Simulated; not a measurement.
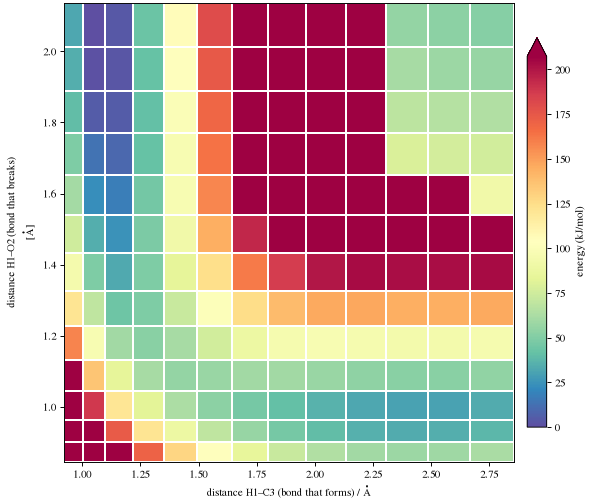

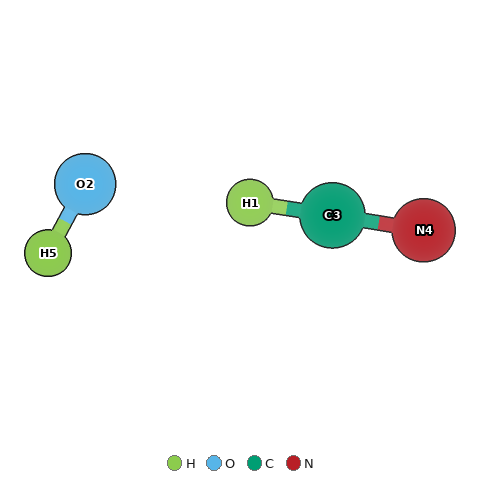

Energy landscape of the reacting system CH2NO (fragments H₂O + CN where the first distance is long, CHN + HO where the second is long), spin multiplicity 2. Coordinates scanned: (1) distance H1–C3 (bond that forms); (2) distance H1–O2 (bond that breaks). Relaxed at each point: all other coordinates. The scan uses a 13 × 13 grid. Points are written as (first, second). All energies are given in kJ/mol relative to the lowest grid point. Energies and slopes of some neighbouring points disagree (a jump in structure or state, or too coarse a mesh). These are results of an electronic-structure code, UKS B3LYP-D4/def2-SVP, not measurements.

Drawn: one coloured cell a grid point, one colour for all values above the top of the scale. The second picture is the structure at the lowest point.

What does the map say about the system?

Answer. The lowest grid point is at (1.044 Å, 2.073 Å). It lies in a valley that leaves the map towards separated partners. Some other grid points that lie below all their computed neighbours, which need not make them true minima: (2.396 Å, 1.001 Å) (30 kJ/mol higher). The energy also falls towards the edge at (2.763 Å, 2.073 Å) (51 kJ/mol above the lowest), where a further well may lie outside the range. The highest grid point, (0.963 Å, 0.873 Å), lies 439 kJ/mol above the lowest.

Grid values (kJ/mol):

```
second ↓, first →  0.963  1.044  1.155  1.281  1.419  1.566  1.720  1.881  2.047  2.219  2.396  2.577  2.763
            2.073     32      0      3     43    106    180    256    329    395    439     56     53     51
            1.949     34      1      3     41    102    174    249    320    385    419     61     58     57
            1.828     40      5      5     41     99    169    241    311    365    392     69     66     64
            1.711     49     13     10     42     97    164    233    296    336    357     79     76     76
            1.596     61     23     18     46     96    158    219    268    297    313    318    320     92
            1.485     75     34     25     48     92    144    194    231    251    261    262    262    263
            1.378     94     49     33     49     84    124    162    187    200    204    203    203    204
            1.275    121     69     44     49     72    101    125    140    146    147    144    145    146
            1.177    159     97     60     52     61     76     89     95     96     95     93     93     95
            1.085    209    136     84     61     56     57     60     60     57     54     52     52     55
            1.001    275    188    120     82     63     53     47     41     36     32     30     31     34
            0.927    357    258    174    121     89     69     57     47     40     35     33     34     38
            0.873    439    330    234    170    129    102     85     73     64     59     58     59     62
```

The input of one point:

```yaml
crystal:
  periodic: [false, false, false]
  atoms:
    - { symbol: H, position_ang: [-0.200996, 0.193303, 0.153667] }
    - { symbol: O, position_ang: [0.799967, -1.601389, 0.426582] }
    - { symbol: C, position_ang: [-0.694131, 1.099269, -0.007517] }
    - { symbol: "N", position_ang: [-1.235265, 2.103186, -0.195003] }
    - { symbol: H, position_ang: [1.330523, -1.79427, -0.377732] }
magnetization:
  spin_polarized: true
  initial_magnetization: 1
basis:
  gaussian: { orbitals: def2-SVP }
hamiltonian:
  xc: { name: B3LYP }
  dispersion: d4
output:
  forces: true
relax:
  f_tol: 0.02
  max_steps: 50
  escape_saddle: false
  constraints: [{ distance: [0, 2] }, { distance: [0, 1] }]
```

The whole map (169 points run) took 38 min on 1 thread of Arm Neoverse V2 (shared host).
